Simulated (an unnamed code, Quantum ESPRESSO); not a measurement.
# Mode couplings of OsRu in the Bh ordering in a second program, part 2 of 6

Each step names its level of theory.

So far. Step 2 (Relaxing tightly for phonons): The largest force is now zero by symmetry and the largest stress component 2.0e-4 GPa. Step 3 (Second program, ground state): With these potentials, mesh and smearing the cell is at -0.39 GPa. The relaxed cell has a = 2.708, c = 4.283 Å (conventional setting).

The structure was built from a prototype and need not be the compound's stable phase.

**4. Phonons and couplings with ph.x: Gaussian smearing of 0.2 eV**

Level of this step: DFT PBEsol, scalar-relativistic, plane waves, GBRV ultrasoft pseudopotentials (Quantum ESPRESSO).

ph.x gives each mode's frequency and linewidth; λ of a mode follows from Gaussian double-delta sums over the k mesh, here at four widths.

Input file ph.in:

```
phonons and couplings
&INPUTPH
  prefix          = 'x'
  outdir          = './tmp'
  tr2_ph          = 1.0d-15
  fildyn          = 'x.dyn'
  fildvscf        = 'dvscf'
  ldisp           = .true.
  nq1             = 2
  nq2             = 2
  nq3             = 2
  electron_phonon = 'simple'
  el_ph_ngauss    = 0
  el_ph_sigma     = 0.00734986
  el_ph_nsigma    = 4
  alpha_mix(1)    = 0.5
  amass(1)        = 190.23
  amass(2)        = 101.07
/
```

On the command line:

```
> OMP_NUM_THREADS=1 mpirun -n 4 ph.x -nk 4 -in ph.in > ph.x.log
```

The program printed:

```text
[banner, memory and clock lines left out]
Program PHONON v.7.5

     ./tmp/x.save/

     IMPORTANT: XC functional enforced from input :
     Exchange-correlation= PBESOL
                           (   1   4  10   8   0   0   0)
     Any further DFT definition will be discarded
     Please, verify this is what you really want

     G-vector sticks info

     negative rho (up, down):  2.002E-01 0.000E+00
     Reading collected, re-writing distributed wavefunctions in ./tmp/

     Dynamical matrices for ( 2, 2, 2)  uniform grid of q-points
     (   4 q-points):
       N         xq(1)         xq(2)         xq(3)
       1   0.000000000   0.000000000   0.000000000
       2   0.000000000   0.000000000  -0.316225311
       3   0.000000619  -0.577350269   0.000000000
       4   0.000000619  -0.577350269  -0.316225311

     Number and degeneracy of irreps per q-point
       N         xq(1)         xq(2)         xq(3)   N irreps
Eigenvectors exchange needed    1    3
Eigenvectors exchange needed    3    4
       1   0.000000000   0.000000000   0.000000000       4
        2   2   1   1
       2   0.000000000   0.000000000  -0.316225311       4
        1   1   2   2
       3   0.000000619  -0.577350269   0.000000000       6
     No degeneracy
       4   0.000000619  -0.577350269  -0.316225311       6
     No degeneracy

     Saving dvscf to file. Distribute only q points, not irreducible representations.

     Calculation of q =    0.0000000   0.0000000   0.0000000

     phonons and couplings

     bravais-lattice index     =            0
     lattice parameter (alat)  =       5.1183  a.u.
     unit-cell volume          =     183.6025 (a.u.)^3
     number of atoms/cell      =            2
     number of atomic types    =            2
     kinetic-energy cut-off    =      45.0000  Ry
     charge density cut-off    =     360.0000  Ry
     convergence threshold     =      1.0E-15
     beta                      =       0.5000
     number of iterations used =            4
     Exchange-correlation= PBESOL
                           (   1   4  10   8   0   0   0)

     celldm(1)=    5.11829  celldm(2)=    0.00000  celldm(3)=    0.00000
     celldm(4)=    0.00000  celldm(5)=    0.00000  celldm(6)=    0.00000

     crystal axes: (cart. coord. in units of alat)
               a(1) = (  1.0000  0.0000  0.0000 )
               a(2) = ( -0.5000  0.8660  0.0000 )
               a(3) = (  0.0000  0.0000  1.5812 )

     reciprocal axes: (cart. coord. in units 2 pi/alat)
               b(1) = (  1.0000  0.5774 -0.0000 )
               b(2) = ( -0.0000  1.1547  0.0000 )
               b(3) = (  0.0000 -0.0000  0.6325 )

     Atoms inside the unit cell:

     Cartesian axes

     site n.  atom      mass           positions (alat units)
        1  Os    190.2300   tau(    1) = (   -0.00000    0.57735    0.39529  )
        2  Ru    101.0700   tau(    2) = (    0.50000    0.28868    1.18586  )

     Computing dynamical matrix for
                    q = (   0.0000000   0.0000000   0.0000000 )

      7 Sym.Ops. (with q -> -q+G )

     G cutoff =  238.8869  (  21145 G-vectors)     FFT grid: ( 32, 32, 50)
     G cutoff =  119.4435  (   7415 G-vectors)  smooth grid: ( 24, 24, 36)

     number of k points=    48  Gaussian smearing, width (Ry)=  0.0147

     PseudoPot. # 1 for Os read from file:
     ./pseudo/Os.upf
     Pseudo is Ultrasoft + core correction, Zval = 16.0
     Using radial grid of  983 points,  8 beta functions with:
                l(1) =   0
                l(2) =   0
                l(3) =   1
                l(4) =   1
                l(5) =   2
                l(6) =   2
                l(7) =   3
                l(8) =   3
     Q(r) pseudized with  8 coefficients,  rinner =    1.150   1.150   1.150
                                                       1.150   1.150   1.150
                                                       1.150

     PseudoPot. # 2 for Ru read from file:
     ./pseudo/Ru.upf
     Pseudo is Ultrasoft + core correction, Zval = 16.0
     Using radial grid of  967 points,  6 beta functions with:
                l(1) =   0
                l(2) =   0
                l(3) =   1
                l(4) =   1
                l(5) =   2
                l(6) =   2
     Q(r) pseudized with  8 coefficients,  rinner =    1.300   1.300   1.300
                                                       1.300   1.300

     Mode symmetry, C_3h (-6)   point group:

     Atomic displacements:
     There are    4 irreducible representations

     Representation     1      2 modes -  To be done

     Representation     2      2 modes -  To be done

     Representation     3      1 modes -  To be done

     Representation     4      1 modes -  To be done

     Alpha used in Ewald sum =   2.8000

     negative rho (up, down):  2.002E-01 0.000E+00

     Representation #   1 modes #   1   2

     Self-consistent Calculation

     Pert. #  1: Fermi energy shift (Ry) =     0.0000E+00     0.0000E+00
     Pert. #  2: Fermi energy shift (Ry) =     2.8912E-19     0.0000E+00

      thresh= 1.000E-02 alpha_mix =  0.500 |ddv_scf|^2 =  6.651E-06

     Pert. #  1: Fermi energy shift (Ry) =    -2.8912E-19     2.9387E-39
     Pert. #  2: Fermi energy shift (Ry) =    -1.0842E-19     9.7958E-40

      thresh= 2.579E-04 alpha_mix =  0.500 |ddv_scf|^2 =  1.722E-07

     Pert. #  1: Fermi energy shift (Ry) =    -2.8912E-19     3.6734E-40
     Pert. #  2: Fermi energy shift (Ry) =     2.7105E-20     1.2245E-40

      thresh= 4.150E-05 alpha_mix =  0.500 |ddv_scf|^2 =  3.560E-09

     Pert. #  1: Fermi energy shift (Ry) =    -2.8912E-19     6.1224E-41
     Pert. #  2: Fermi energy shift (Ry) =    -1.8070E-20     3.0612E-41

      thresh= 5.967E-06 alpha_mix =  0.500 |ddv_scf|^2 =  6.944E-11

     Pert. #  1: Fermi energy shift (Ry) =    -3.0719E-19    -1.1479E-41
     Pert. #  2: Fermi energy shift (Ry) =     5.4210E-20    -3.8265E-42

      thresh= 8.333E-07 alpha_mix =  0.500 |ddv_scf|^2 =  2.627E-12

     Pert. #  1: Fermi energy shift (Ry) =    -2.8912E-19     0.0000E+00
     Pert. #  2: Fermi energy shift (Ry) =    -9.0350E-20     0.0000E+00

      thresh= 1.621E-07 alpha_mix =  0.500 |ddv_scf|^2 =  2.445E-14

     Pert. #  1: Fermi energy shift (Ry) =    -3.0719E-19     0.0000E+00
     Pert. #  2: Fermi energy shift (Ry) =    -2.7105E-19     0.0000E+00

      thresh= 1.564E-08 alpha_mix =  0.500 |ddv_scf|^2 =  2.683E-15

     Pert. #  1: Fermi energy shift (Ry) =    -3.2526E-19     0.0000E+00
     Pert. #  2: Fermi energy shift (Ry) =    -2.1684E-19     0.0000E+00

      thresh= 5.179E-09 alpha_mix =  0.500 |ddv_scf|^2 =  5.234E-17

     End of self-consistent calculation

     Convergence has been achieved

[...]
1.300   1.300

     atomic species   valence    mass     pseudopotential
     Os               16.00   190.23000     Os( 1.00)
     Ru               16.00   101.07000     Ru( 1.00)

      6 Sym. Ops. (no inversion) found

   Cartesian axes

     site n.     atom                  positions (alat units)
         1        Os     tau(   1) = (  -0.0000006   0.5773503   0.3952878  )
         2        Ru     tau(   2) = (   0.4999997   0.2886757   1.1858633  )

     number of k points=   272  Gaussian smearing, width (Ry)=  0.0147

     Number of k-points >= 100: set verbosity='high' to print them.

     Dense  grid:    21145 G-vectors     FFT dimensions: (  32,  32,  50)

     Smooth grid:     7415 G-vectors     FFT dimensions: (  24,  24,  36)

     The potential is recalculated from file :
     ./tmp/_ph0/x.q_4/x.save/charge-density

     negative rho (up, down):  2.002E-01 0.000E+00
     Starting wfcs are   26 atomic wfcs

     Band Structure Calculation
     Davidson diagonalization with overlap

     ethr =  3.13E-11,  avg # of iterations = 12.1

     End of band structure calculation

     Number of k-points >= 100: set verbosity='high' to print the bands.

     the Fermi energy is    25.2384 ev

     Writing config to output data dir ./tmp/_ph0/x.q_4/x.save/ :
     XML data file

     phonons and couplings

     bravais-lattice index     =            0
     lattice parameter (alat)  =       5.1183  a.u.
     unit-cell volume          =     183.6025 (a.u.)^3
     number of atoms/cell      =            2
     number of atomic types    =            2
     kinetic-energy cut-off    =      45.0000  Ry
     charge density cut-off    =     360.0000  Ry
     convergence threshold     =      1.0E-15
     beta                      =       0.5000
     number of iterations used =            4
     Exchange-correlation= PBESOL
                           (   1   4  10   8   0   0   0)

     celldm(1)=    5.11829  celldm(2)=    0.00000  celldm(3)=    0.00000
     celldm(4)=    0.00000  celldm(5)=    0.00000  celldm(6)=    0.00000

     crystal axes: (cart. coord. in units of alat)
               a(1) = (  1.0000  0.0000  0.0000 )
               a(2) = ( -0.5000  0.8660  0.0000 )
               a(3) = (  0.0000  0.0000  1.5812 )

     reciprocal axes: (cart. coord. in units 2 pi/alat)
               b(1) = (  1.0000  0.5774 -0.0000 )
               b(2) = ( -0.0000  1.1547  0.0000 )
               b(3) = (  0.0000 -0.0000  0.6325 )

     Atoms inside the unit cell:

     Cartesian axes

     site n.  atom      mass           positions (alat units)
        1  Os    190.2300   tau(    1) = (   -0.00000    0.57735    0.39529  )
        2  Ru    101.0700   tau(    2) = (    0.50000    0.28868    1.18586  )

     Computing dynamical matrix for
                    q = (   0.0000006  -0.5773503  -0.3162253 )

      3 Sym.Ops. (with q -> -q+G )

     G cutoff =  238.8869  (  21145 G-vectors)     FFT grid: ( 32, 32, 50)
     G cutoff =  119.4435  (   7415 G-vectors)  smooth grid: ( 24, 24, 36)

     number of k points=   272  Gaussian smearing, width (Ry)=  0.0147

     PseudoPot. # 1 for Os read from file:
     ./pseudo/Os.upf
     Pseudo is Ultrasoft + core correction, Zval = 16.0
     Using radial grid of  983 points,  8 beta functions with:
[...]
l(7) =   3
                l(8) =   3
     Q(r) pseudized with  8 coefficients,  rinner =    1.150   1.150   1.150
                                                       1.150   1.150   1.150
                                                       1.150

     PseudoPot. # 2 for Ru read from file:
     ./pseudo/Ru.upf
     Pseudo is Ultrasoft + core correction, Zval = 16.0
     Using radial grid of  967 points,  6 beta functions with:
                l(1) =   0
                l(2) =   0
                l(3) =   1
                l(4) =   1
                l(5) =   2
                l(6) =   2
     Q(r) pseudized with  8 coefficients,  rinner =    1.300   1.300   1.300
                                                       1.300   1.300

     Atomic displacements:
     There are    6 irreducible representations

     Representation     1      1 modes -  To be done

     Representation     2      1 modes -  To be done

     Representation     3      1 modes -  To be done

     Representation     4      1 modes -  To be done

     Representation     5      1 modes -  To be done

     Representation     6      1 modes -  To be done

     Alpha used in Ewald sum =   2.8000

     negative rho (up, down):  2.002E-01 0.000E+00

     Representation #   1 mode #   1

     Self-consistent Calculation

[...]
End of self-consistent calculation

     Convergence has been achieved

     Representation #   2 mode #   2

     Self-consistent Calculation

[...]
End of self-consistent calculation

     Convergence has been achieved

     Representation #   3 mode #   3

     Self-consistent Calculation

[...]
End of self-consistent calculation

     Convergence has been achieved

     Representation #   4 mode #   4

     Self-consistent Calculation

[...]
End of self-consistent calculation

     Convergence has been achieved

     Representation #   5 mode #   5

     Self-consistent Calculation

[...]
End of self-consistent calculation

     Convergence has been achieved

     Representation #   6 mode #   6

     Self-consistent Calculation

[...]
thresh= 3.046E-04 alpha_mix =  0.500 |ddv_scf|^2 =  3.958E-06

      thresh= 1.990E-04 alpha_mix =  0.500 |ddv_scf|^2 =  3.793E-08

      thresh= 1.948E-05 alpha_mix =  0.500 |ddv_scf|^2 =  3.725E-09

      thresh= 6.103E-06 alpha_mix =  0.500 |ddv_scf|^2 =  1.085E-11

      thresh= 3.294E-07 alpha_mix =  0.500 |ddv_scf|^2 =  2.255E-13

      thresh= 4.748E-08 alpha_mix =  0.500 |ddv_scf|^2 =  9.263E-15

      thresh= 9.624E-09 alpha_mix =  0.500 |ddv_scf|^2 =  2.569E-15

      thresh= 5.069E-09 alpha_mix =  0.500 |ddv_scf|^2 =  2.135E-16

     End of self-consistent calculation

     Convergence has been achieved

     Number of q in the star =    3
     List of q in the star:
          1   0.000000619  -0.577350269  -0.316225311
          2  -0.500000310   0.288674598  -0.316225311
          3   0.499999690   0.288675671  -0.316225311

     Diagonalizing the dynamical matrix

     q = (    0.000000619  -0.577350269  -0.316225311 )

 **************************************************************************
     freq (    1) =       4.304146 [THz] =     143.570855 [cm-1]
     freq (    2) =       4.321978 [THz] =     144.165670 [cm-1]
     freq (    3) =       4.421952 [THz] =     147.500435 [cm-1]
     freq (    4) =       6.122891 [THz] =     204.237673 [cm-1]
     freq (    5) =       7.652221 [THz] =     255.250615 [cm-1]
     freq (    6) =       7.702164 [THz] =     256.916543 [cm-1]
 **************************************************************************

     Gaussian Broadening:   0.007 Ry, ngauss=   0
     DOS = 12.736159 states/spin/Ry/Unit Cell at Ef= 25.254434 eV
     double delta at Ef =  0.305873
[...]
Gaussian Broadening:   0.015 Ry, ngauss=   0
     DOS =  8.976435 states/spin/Ry/Unit Cell at Ef= 25.238438 eV
     double delta at Ef = 35.257583
[...]
Gaussian Broadening:   0.022 Ry, ngauss=   0
     DOS =  9.234083 states/spin/Ry/Unit Cell at Ef= 25.248014 eV
     double delta at Ef = 87.497522
[...]
lambda(    5)=  0.0201   gamma=   10.40 GHz
     lambda(    6)=  0.0478   gamma=   25.00 GHz

     Gaussian Broadening:   0.029 Ry, ngauss=   0
     DOS =  9.363273 states/spin/Ry/Unit Cell at Ef= 25.266745 eV
     double delta at Ef =114.401460
     lambda(    1)=  0.0539   gamma=    8.92 GHz
     lambda(    2)=  0.0864   gamma=   14.43 GHz
     lambda(    3)=  0.1568   gamma=   27.41 GHz
     lambda(    4)=  0.0612   gamma=   20.52 GHz
     lambda(    5)=  0.0299   gamma=   15.65 GHz
     lambda(    6)=  0.0600   gamma=   31.84 GHz
```

Hardware: 4 MPI ranks of Arm Neoverse V2, shared host.

Numbers from this step:

| Property | Result |
| --- | --- |
| highest frequency, solved or plainly interpolated | 256.9 cm⁻¹ |
| omega log against width | 20.62, 20.4, 20.41, 20.5 meV, at widths 0.1 to 0.4 eV |

As ph.x prints them, no sum rule imposed; at the zone centre the sum is no linewidth. Double-delta sums:

```
q1    q2    q3  star  mode  omega (meV)  lambda_q, sigma 0.1 eV  lambda_q, sigma 0.2 eV  lambda_q, sigma 0.3 eV  lambda_q, sigma 0.4 eV  half width at sigma 0.2 (meV)
 0     0     0     1     1      -0.4276                       0                       0                       0                       0                              0
 0     0     0     1     2      -0.4276                       0                       0                       0                       0                              0
 0     0     0     1     3      -0.3866                       0                       0                       0                       0                              0
 0     0     0     1     4        22.45                  0.2926                   0.257                  0.1968                  0.1574                         0.2683
 0     0     0     1     5        22.45                  0.2926                   0.257                  0.1968                  0.1574                         0.2683
 0     0     0     1     6        31.09                  0.0872                  0.0438                  0.0304                  0.0271                        0.08784
 0     0  -0.5     1     1        13.14                       0                  0.0118                  0.0295                  0.0388                       0.004218
 0     0  -0.5     1     2        13.14                       0                  0.0118                  0.0295                  0.0388                       0.004218
 0     0  -0.5     1     3        18.05                       0                   0.014                   0.037                  0.0483                       0.009429
 0     0  -0.5     1     4        18.05                       0                   0.014                   0.037                  0.0483                       0.009429
 0     0  -0.5     1     5        21.16                       0                  0.0011                  0.0051                  0.0129                       0.001075
 0     0  -0.5     1     6        28.57                       0                  0.0017                  0.0064                  0.0122                       0.002854
 0  -0.5     0     3     1        15.14                  0.0606                  0.0383                    0.07                  0.0948                         0.0182
 0  -0.5     0     3     2        16.31                   1.066                  0.6376                  0.4392                  0.3397                         0.3517
 0  -0.5     0     3     3        20.78                  0.5869                  0.3465                  0.2983                  0.2742                         0.3102
 0  -0.5     0     3     4        23.47                  0.7163                  0.4127                   0.276                   0.208                         0.4711
 0  -0.5     0     3     5        25.59                  0.0898                  0.0618                  0.0841                  0.0895                        0.08387
 0  -0.5     0     3     6        28.71                  0.4582                  0.2309                  0.1719                  0.1595                         0.3946
 0  -0.5  -0.5     3     1         17.8                 1.00e-4                  0.0237                  0.0459                  0.0539                        0.01559
 0  -0.5  -0.5     3     2        17.87                 1.00e-4                  0.0288                  0.0726                  0.0864                        0.01907
 0  -0.5  -0.5     3     3        18.29                 3.00e-4                  0.0809                  0.1499                  0.1568                        0.05612
 0  -0.5  -0.5     3     4        25.32                 1.00e-4                  0.0206                  0.0517                  0.0612                        0.02734
 0  -0.5  -0.5     3     5        31.65                 1.00e-4                  0.0079                  0.0201                  0.0299                        0.01638
 0  -0.5  -0.5     3     6        31.85                 2.00e-4                  0.0212                  0.0478                    0.06                        0.04458
```

Mean over the q mesh without its centre; few wavevectors enter, so none of the widths can be taken as converged. Coupling constant λ, lambda against Gaussian width:

```
Gaussian width (eV)  coupling constant λ, lambda
              0.100                         1.28
              0.200                        0.827
              0.300                        0.761
              0.400                        0.720
```

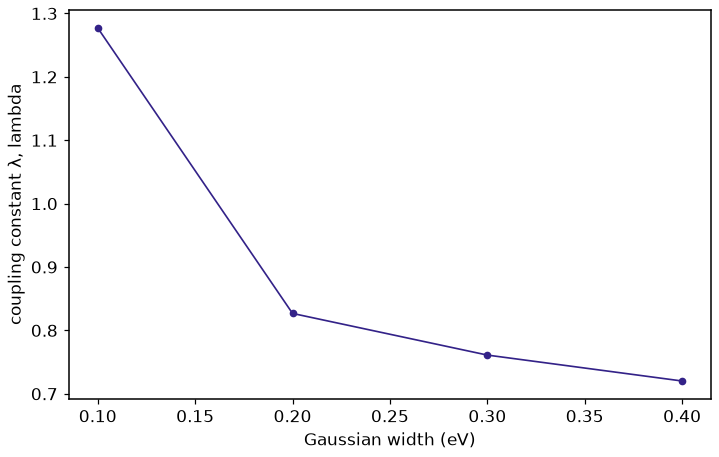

Coupling constant λ, lambda, plotted against Gaussian width.

λ runs from 1.28 at 0.1 eV to 0.720 at 0.4 eV.

(Part 2 of 6 ends here.)

[Logs are printed without paths, hosts, clocks, repeated set-up lines and the standing remarks that a program may print on its own settings, such as how far it seeks lower states.]

[Hosts, paths, dates, database ids (printed as entryN), source tags and the programs' standing remarks are cut or masked in the printed files.]
